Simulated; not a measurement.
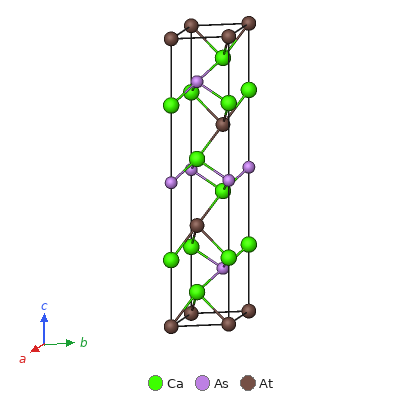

Ca2AsAt, space group R-3m (No. 166), a = 4.827 Å, b = 4.827 Å, c = 24.468 Å, α = 90.00°, β = 90.00°, γ = 120.00°. Geometry: the structure of a calculation's input, shown in its standard cell. It was generated, so it need not be a known form of this composition. Forms under 0.4 % of the area are left out.

> Which faces does the BFDH rule predict for this crystal?

The forms computed, by share of the surface:

```json
{"form": "{003}", "faces": "2", "d (Å)": "8.156", "share of area (%)": "45.7"}
{"form": "{101}", "faces": "6", "d (Å)": "4.120", "share of area (%)": "36.8"}
{"form": "{012}", "faces": "6", "d (Å)": "3.956", "share of area (%)": "17.5"}
```

Widths along a, b and c stand as 1.00 : 1.00 : 0.43.

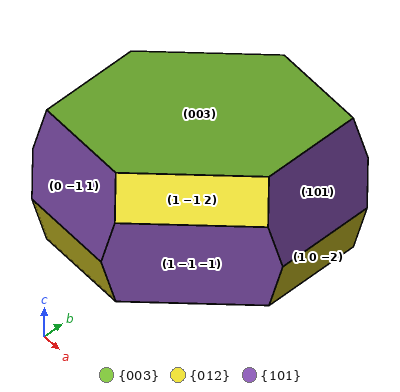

The computed shape, faces indexed. The rule is geometric and ignores bonding and growth conditions.

Time and hardware: the PBEsol single point behind this (4 atoms in its input) took 14 s on 4 threads (processor not recorded). Command: `dft run input.yaml --threads 4 --pin off --max-ram 4096MiB --backend cpu --events-out ev --progress --plain --runs-dir out`. The program was a development build.
